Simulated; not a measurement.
# B2H (quartet): trial inputs and their diagnosis

2 inputs are run for B2H (quartet) as typed; the log has to tell whether the result can be used and what must change.

Method: the settings change from run to run; program: unnamed code, Gaussian basis.

16 further runs of the same task are left out: 9 that didn't finish, 7 set aside as unsound or not needed.

## (1) The geometry

The geometry is a PBE0/def2-TZVP stationary point (not a proven minimum).

3 atoms, charge 0, spin multiplicity 4.

Atoms are counted from 1 here; the program's logs count them from 0.

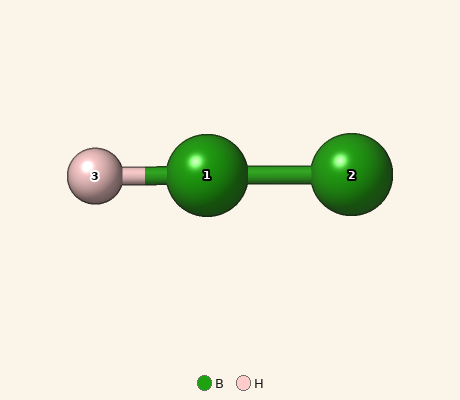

The geometry (boron green, hydrogen pink); atoms are numbered from 1 in the order of the file.

## (2) Attempt 1

File in.yaml:

```yaml
crystal:
  periodic: [false, false, false]
  atoms:
    - {symbol: B, position_ang: [0.000000, 0.000000, 0.114060]}
    - {symbol: B, position_ang: [0.000000, 0.000000, -1.406367]}
    - {symbol: H, position_ang: [0.000000, 0.000000, 1.292307]}
basis:
  gaussian: {orbitals: 6-31G}
magnetization: {spin_polarized: false, initial_magnetization: 3}
correlation: {method: full_ci, electrons: valence}
output: {forces: true}
```

The run is started by

```bash
$ dft run in.yaml --threads 1 --pin off --events-out ev --progress --plain --max-ram 2393MiB
```

The program printed:

```text
Error: YAML parse error: error: line 10 column 23: unknown variant `full_ci`, expected one of mp2, rpa, ccsd, ccsd_t, bccd, bccd_t, ccsdt, ccsdt_q, ccsdt_q_b, ccsdtq, fci, sc_nevpt2, fic_nevpt4_sd, fic_mrcisd_q, fic_mrcisd_q_relaxed
  --> <input>:10:23
   |
 8 |   gaussian: {orbitals: 6-31G}
 9 | magnetization: {spin_polarized: false, initial_magnetization: 3}
10 | correlation: {method: full_ci, electrons: valence}
   |                       ^ unknown variant `full_ci`, expected one of mp2, rpa, ccsd, ccsd_t, bccd, bccd_t, ccsdt, ccsdt_q, ccsdt_q_b, ccsdtq, fci, sc_nevpt2, fic_nevpt4_sd, fic_mrcisd_q, fic_mrcisd_q_relaxed
11 | output: {forces: true}
   |
```

Wall time 0.03 s (1 thread of Intel Xeon Platinum 8259CL at 2.50GHz, shared host).

What is wrong: The run was refused. The method's name isn't one that the program knows. Fix: name one from the list in the message.

## (3) Attempt 2

File in.yaml:

```yaml
crystal:
  periodic: [false, false, false]
  atoms:
    - {symbol: B, position_ang: [0.000000, 0.000000, 0.114060]}
    - {symbol: B, position_ang: [0.000000, 0.000000, -1.406367]}
    - {symbol: H, position_ang: [0.000000, 0.000000, 1.292307]}
basis:
  gaussian: {orbitals: 6-31G}
magnetization: {spin_polarized: false, initial_magnetization: 3}
correlation: {active_space: {window: {electrons: 5, orbitals: 5}, places: [1, 2]}}
scf: {lower_state_search: light}
```

Same command.

The program printed:

```text
Error: invalid value for `correlation.active_space`: name one of window, places and ras
```

Run time: 0.03 s. Hardware: 1 thread of Intel Xeon Platinum 8259CL at 2.50GHz, shared host.

What is wrong: The run was refused. The active space is defined twice. To mend it, keep one definition.

## (4) Summary

```
attempt              level    ended                                               cause    time
      1    'full_ci'/6-31G  refused  the method's name isn't one that the program knows  0.03 s
      2  CASSCF(5,5)/6-31G  refused                   the active space is defined twice  0.03 s
```

2 refused.
